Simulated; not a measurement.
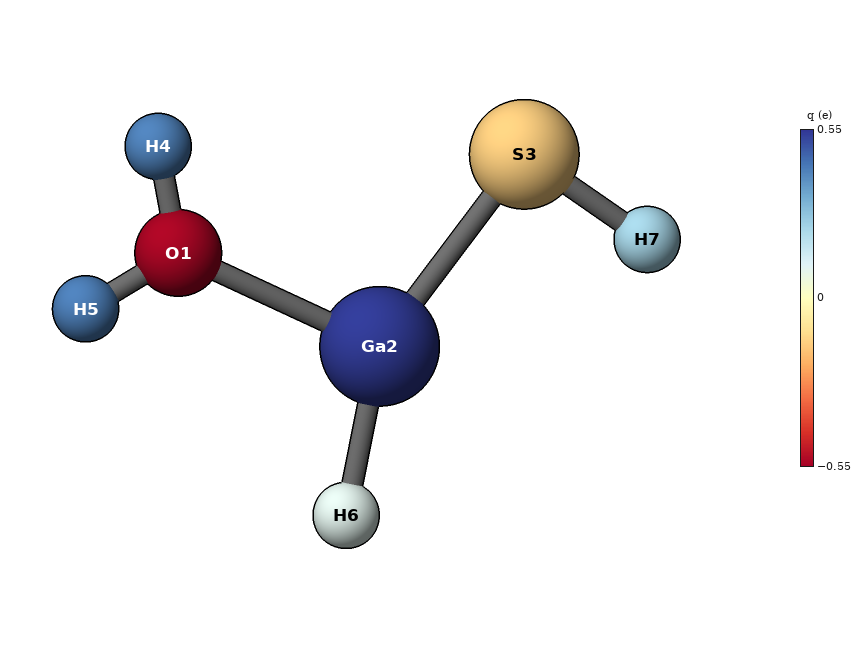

Atoms are coloured by their Mulliken charges. Charge +1, singlet. The geometry was computed by an optimisation with PBE0-D4/def2-TZVP. No frequency run is at hand to confirm it as a minimum. Level of theory: RKS PBE0-D4/def2-TZVP.

Give the Mulliken charges atom by atom.

```
atom  value (e)
  O1      −0.53
 Ga2       0.53
  S3      −0.14
  H4       0.41
  H5       0.41
  H6       0.09
  H7       0.22
```

Mulliken values depend strongly on the basis set and can even reverse the polarity of a bond.

Cost: the PBE0-D4/def2-TZVP relaxation behind this (7 atoms in its input) took 29 s of wall time on 2 threads of Arm Neoverse V1. The host was shared with other jobs. The program was a development build.
